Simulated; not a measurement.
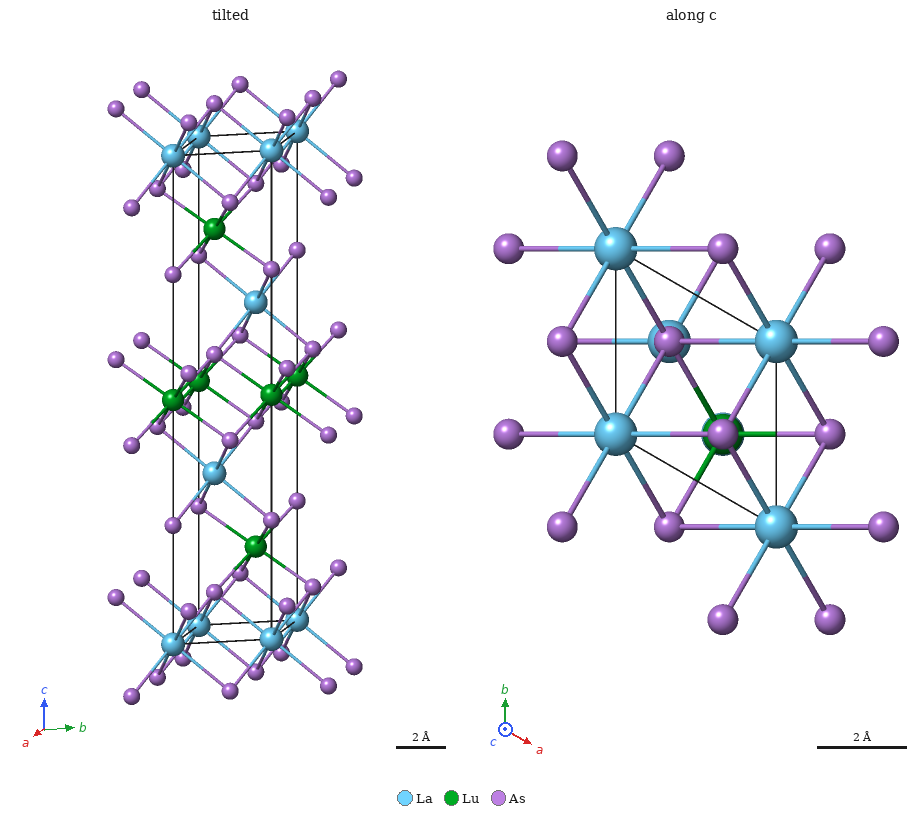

The crystal in a ball-and-stick representation, seen slightly off an axis and along the c axis. Lines trace the edges of the conventional unit cell. A few atoms beyond the faces are included.

LaLuAs₂, space group R-3m (No. 166), a = 4.206 Å, b = 4.206 Å, c = 20.525 Å, α = 90.00°, β = 90.00°, γ = 120.00°. The cell started as a structure type filled with these elements by a generator (whether the compound takes this form wasn't checked). Earlier steps of the study may have refined or changed the cell and positions. An electronic-structure calculation with the program was run on it.

This one geometry was computed with an electronic-structure code (DFT, plane waves, PAW) at three levels of theory: PBE, r2SCAN and PBE with spin-orbit coupling. It was relaxed beforehand with r2SCAN.

> How does the band gap change with the level of theory?

All levels give a metal.

> Collect the results in a table.

| level | cutoff (eV) | k-mesh of the run's cell | gap (eV) | pressure (GPa) |
| --- | --- | --- | --- | --- |
| PBE | 420 | 8×8×8 | metal | 0.2 |
| r2SCAN | 500 | 8×8×8 | metal | 0.0 |
| PBE with spin-orbit coupling | 420 | 8×8×8 | metal | 0.1 |

Gaps are taken on the k-mesh, the band path or extra points of each run.

Run times: 3 timed runs behind this (inputs of 4 atoms) needed 48 s to 2.8 min of wall time each, on 2 threads (processor not recorded). Of these: PBE band structure, 48 s; r2SCAN single point, 88 s. Launch command: `dft run input.yaml --threads 2 --pin off --max-ram 2211MiB --backend cpu --events-out ev --progress --plain --runs-dir out`. This isn't a like-for-like benchmark. The program was a development build.
